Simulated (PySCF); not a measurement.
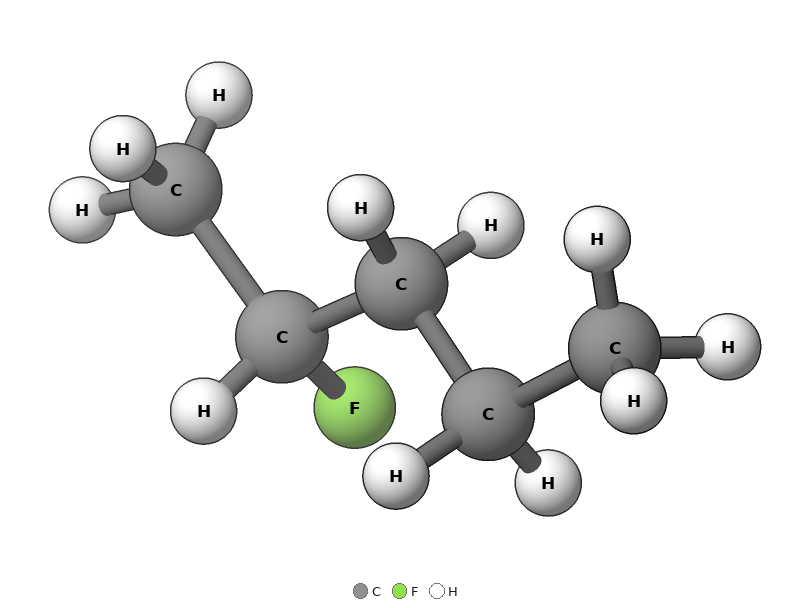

Geometry: a frame of a GFN2-xTB molecular-dynamics simulation, not a minimum. Level of theory: PBE0/pcSseg-1, gas phase (PySCF 2.14.0).

Computed properties:

The species is C5H11F (`CCC[C@@H](C)F`).
- dipole moment: 1.85 D
- HOMO energy (Kohn–Sham orbital): −8.61 eV
- LUMO energy (Kohn–Sham orbital): 1.43 eV
- HOMO–LUMO gap: 10.04 eV

Run time: the PBE0/pcSseg-1 NMR shielding run behind this (17 atoms in its input) took 54 s (wall time) on one thread (processor not recorded).
